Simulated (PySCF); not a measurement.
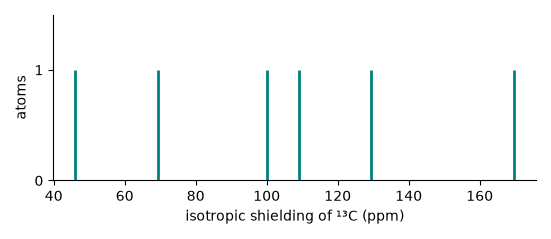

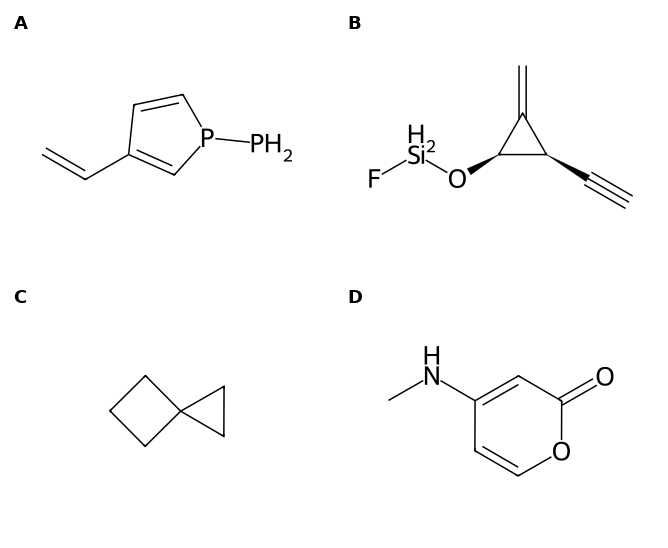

The sticks are computed shieldings of one of the molecules, for one fixed geometry (GFN2-xTB) with near-equal lines merged to their mean. Low shielding means a high chemical shift. Method: GIAO PBE0/pcSseg-1 NMR shielding, non-relativistic, gas phase (PySCF 2.14.0).

### Which molecule gives this pattern?

B, `C#C[C@@H]1C(=C)[C@@H]1O[SiH2]F`. Its 6 C atoms give lines at 46.0, 69.4, 100.2, 109.0, 129.3, 169.8 ppm.

The geometry is semi-empirical. Around P, Si such bond lengths and angles can be off by a tenth of an ångström or more and by several degrees, and values that hang on the shape move with them.

Cost: 4 timed runs behind this (PBE0/pcSseg-1 NMR shielding; inputs of 16 atoms) took 25 to 67 s of wall time each, on one thread of Arm Neoverse N1. The hosts were shared with other jobs.
